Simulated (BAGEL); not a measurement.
# SiH2F− (SMILES F[SiH2-]): HF/cc-pVTZ (density fitting with qzvpp-jkfit)

Aim: the energy change on altering one bond length of SiH2F− at HF/cc-pVTZ (density fitting with qzvpp-jkfit), from 2 runs. 

Program for the calculation: BAGEL 1.2.2.

6 further runs of the same task are left out: 6 set aside as unsound or not needed.

## 1. The molecule

SiH2F− has 4 atoms, charge -1, and is taken as a singlet. As SMILES, `F[SiH2-]`. Geometry: relaxed at GFN2-xTB.

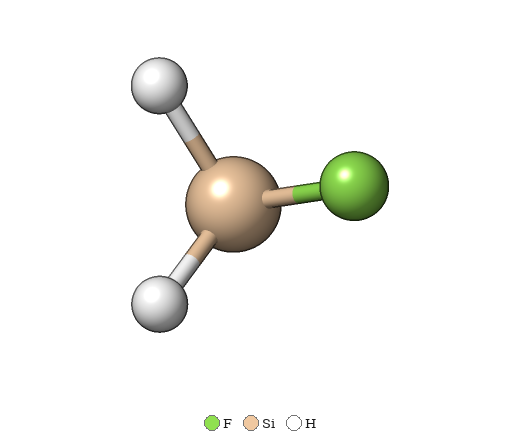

Viewed from a chosen angle; fluorine green, silicon light orange, hydrogen white.

## 2. The energy at HF/cc-pVTZ (density fitting with qzvpp-jkfit)

Input file input.json:

```json
{ "bagel" : [

{
  "title" : "molecule",
  "basis" : "cc-pvtz.json",
  "df_basis" : "qzvpp-jkfit",
  "angstrom" : true,
  "geometry" : [
    { "atom" : "F", "xyz" : [       1.224230,       0.690850,      -0.383870 ] },
    { "atom" : "Si", "xyz" : [      -0.114010,      -0.391590,      -0.440070 ] },
    { "atom" : "H", "xyz" : [      -1.185360,       0.658330,      -0.143280 ] },
    { "atom" : "H", "xyz" : [       0.075140,      -0.957590,       0.967210 ] }
  ]
},

{
  "title" : "hf",
  "charge" : -1
},

{
  "title" : "print",
  "file" : "orbitals.molden",
  "orbitals" : true
}

]}
```

The basis set cc-pVTZ is read from a file made from the Basis Set Exchange's data (not shown).

The run is started by

```
$ BAGEL_NUM_THREADS=1 BAGEL input.json > input.out
```

Standard output:

```text
* using 1 threads per process

  ===============================================================
  ===============================================================

  *** Geometry ***

  { "atom" : "F", "xyz" : [      2.313459,      1.305517,     -0.725409 ] },
  { "atom" : "Si", "xyz" : [     -0.215448,     -0.739998,     -0.831612 ] },
  { "atom" : "H", "xyz" : [     -2.240006,      1.244063,     -0.270760 ] },
  { "atom" : "H", "xyz" : [      0.141994,     -1.809583,      1.827762 ] },

  Number of auxiliary basis functions:      241

  Since a DF basis is specified, we compute 2- and 3-index integrals:
    o Being stored without compression. Storage requirement is 0.016 GB

  Number of basis functions:       92
  Number of electrons      :       25

    * METHOD: MOLECULE                             0.06

  *** RHF ***

  === Nuclear Repulsion ===
    52.5694506302

      * DIIS with orbital gradients will be used.

  === RHF iteration (cc-pvtz.json) ===
      0       -389.40899859          0.01863638           0.01
      1       -389.51699917          0.01389114           0.01
      2       -389.60109981          0.00145123           0.01
      3       -389.60256202          0.00034007           0.01
      4       -389.60268706          0.00011590           0.01
      5       -389.60270502          0.00003780           0.01
      6       -389.60270723          0.00001037           0.01
      7       -389.60270739          0.00000407           0.01
      8       -389.60270741          0.00000128           0.01
      9       -389.60270741          0.00000027           0.01
     10       -389.60270741          0.00000007           0.01
     11       -389.60270741          0.00000002           0.01
     12       -389.60270741          0.00000001           0.01
    * SCF iteration converged.

    * Permanent dipole moment:
           (   -0.337572,    -0.359058,    -0.140626) a.u.

    * METHOD: HF                                   0.24

    * METHOD: PRINT                                0.01

  ===============================================================
```

It took 0.44 s on 1 thread of Arm Neoverse V2, shared host.

## 3. The distorted shape

Input file calc.json:

```json
{ "bagel": [

{
  "title": "molecule",
  "basis": "cc-pvtz.json",
  "df_basis": "qzvpp-jkfit",
  "angstrom": true,
  "geometry": [
    { "atom": "F", "xyz": [       1.893357,       1.232076,      -0.355770 ] },
    { "atom": "Si", "xyz": [      -0.114010,      -0.391590,      -0.440070 ] },
    { "atom": "H", "xyz": [      -1.185360,       0.658330,      -0.143280 ] },
    { "atom": "H", "xyz": [       0.075140,      -0.957590,       0.967210 ] }
  ]
},

{ "title": "hf", "charge": -1 },

{ "title": "print", "file": "orbitals.molden", "orbitals": true }

]}
```

The basis set cc-pVTZ is read from a file made from the Basis Set Exchange's data (not shown).

The run is started by

```
$ BAGEL_NUM_THREADS=1 BAGEL calc.json > calc.out
```

Standard output:

```text
* using 1 threads per process

  ===============================================================
  ===============================================================

  *** Geometry ***

  { "atom" : "F", "xyz" : [      3.577926,      2.328286,     -0.672308 ] },
  { "atom" : "Si", "xyz" : [     -0.215448,     -0.739998,     -0.831612 ] },
  { "atom" : "H", "xyz" : [     -2.240006,      1.244063,     -0.270760 ] },
  { "atom" : "H", "xyz" : [      0.141994,     -1.809583,      1.827762 ] },

  Number of auxiliary basis functions:      241

  Since a DF basis is specified, we compute 2- and 3-index integrals:
    o Being stored without compression. Storage requirement is 0.016 GB

  Number of basis functions:       92
  Number of electrons      :       25

    * METHOD: MOLECULE                             0.06

  *** RHF ***

  === Nuclear Repulsion ===
    38.7648079405

      * DIIS with orbital gradients will be used.

  === RHF iteration (cc-pvtz.json) ===
      0       -389.26540337          0.01866548           0.01
      1       -389.33553928          0.01837585           0.01
      2       -389.52158291          0.00161919           0.01
      3       -389.52386576          0.00053673           0.01
      4       -389.52430032          0.00023788           0.01
      5       -389.52440937          0.00009606           0.01
      6       -389.52442821          0.00002204           0.01
      7       -389.52442891          0.00000958           0.01
      8       -389.52442903          0.00000347           0.01
      9       -389.52442904          0.00000088           0.01
     10       -389.52442905          0.00000028           0.01
     11       -389.52442905          0.00000008           0.01
     12       -389.52442905          0.00000003           0.01
     13       -389.52442905          0.00000001           0.01
     14       -389.52442905          0.00000001           0.01
    * SCF iteration converged.

    * Permanent dipole moment:
           (    1.225491,     0.849535,    -0.155780) a.u.

    * METHOD: HF                                   0.27

    * METHOD: PRINT                                0.01

  ===============================================================
```

Run time: 0.48 s. Hardware: 1 thread of Arm Neoverse V2, shared host.

## 4. Summary of results

Level: HF/cc-pVTZ (density fitting with qzvpp-jkfit).

```
                                                              quantity          value
                                             first shape: total energy  -389.60271 Eh
                                              first shape: HOMO energy       -1.64 eV
                                              first shape: LUMO energy        8.91 eV
    first shape: HOMO–LUMO gap (to an unbound level, set by the basis)       10.55 eV
                                         distorted shape: total energy  -389.52443 Eh
                                          distorted shape: HOMO energy       -3.45 eV
                                          distorted shape: LUMO energy        6.60 eV
distorted shape: HOMO–LUMO gap (to an unbound level, set by the basis)       10.05 eV
    energy change with the F1–Si2 bond stretched from 1.722 to 2.583 Å       2.130 eV
```

With the F1–Si2 bond stretched from 1.722 to 2.583 Å the energy rises by 2.13 eV (49 kcal/mol). The first shape isn't relaxed at this level, so the change isn't measured from a minimum.
